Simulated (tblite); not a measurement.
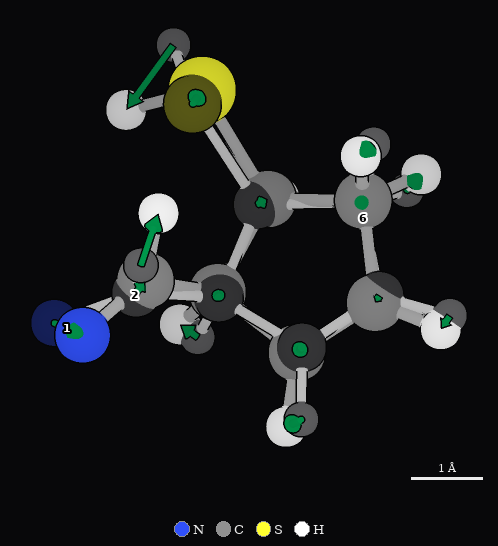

This is a relaxation of C$_{6}$H$_{8}$NS (multiplicity 2). The starting structure is drawn faded, the final one solid; green arrows show the displacements, at their true length. The two geometries are superimposed by the best rigid fit.

The picture is a ball-and-stick view, seen at a tilt.

Computed with GFN2-xTB geometry optimisation, gas phase (tblite 0.8.0). 

Describe the change and its energy.

The largest move after the best rigid fit is that of an H atom, 1.13 Å. Largest moves by element: H 1.13 Å, N 0.96 Å, S 0.45 Å, C 0.31 Å. Among the contacts that change: C–N 1.317 → 1.212 Å, C–C 1.463 → 1.542 Å, H–S 1.409 → 1.332 Å, C–C 1.490 → 1.539 Å. Bond angles that change, for instance: C–C–H 121.7° → 110.1°, C–S–H 105.7° → 96.3°, N–C–C 117.8° → 126.7°. Among other motions, torsion angles change about C–S by about 70°, C–C by about 45°. After 179 geometry steps the energy has fallen by 0.909 eV.

Cost: the GFN2-xTB geometry optimisation behind this (16 atoms in its input) needed 0.97 s on one thread of Arm Neoverse V2, with a peak memory of 0.18 GiB. The host was shared with other jobs, which can slow a run.
